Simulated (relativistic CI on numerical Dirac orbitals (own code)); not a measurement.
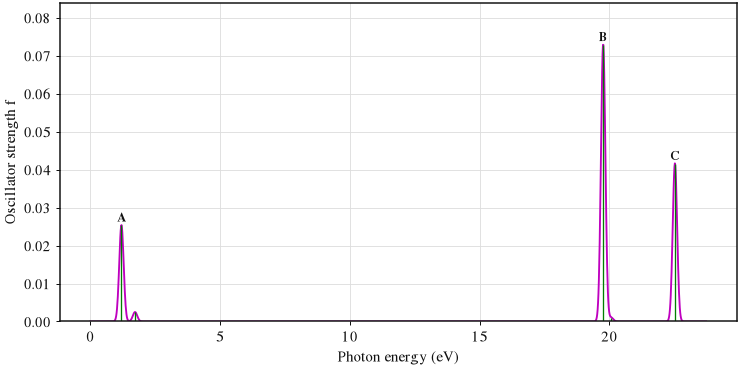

The plot shows absorption lines from the lowest level (oscillator strengths f) for Th³⁺. The calculation used relativistic configuration interaction, KLI exchange-only orbitals, Breit term, model QED, valence Slater integrals scaled by 0.85, configurations shifted onto measured levels. The envelope is a Gaussian of full width 0.2 eV, scaled to the tallest stick.

### Assign the lettered lines.

A: 6d ²D₃/₂ ← 5f ²F°₅/₂, 1.206 eV, f = 0.025; B: 5g ²G₇/₂ ← 5f ²F°₅/₂, 19.76 eV, f = 0.073; C: 6g ²G₇/₂ ← 5f ²F°₅/₂, 22.53 eV, f = 0.041. The strongest, B, lies in the extreme ultraviolet region.

Note: shifts are fitted to measured levels, configurations with none paired borrow a shift and can be misplaced by tens of thousands of cm⁻¹; rates and lifetimes follow the computed energies and can be off by orders of magnitude; one shift a configuration: terms inside it, and wavelengths, can be off by thousands of cm⁻¹; the fine structure of a weakly bound d or f electron outside closed shells is too small or inverted; only a limited list of configurations is included, so lower levels can be missing.

The run behind this took 1.4 s of wall time on one thread of Intel Xeon 6975P-C (Granite Rapids). The host was shared with other jobs.
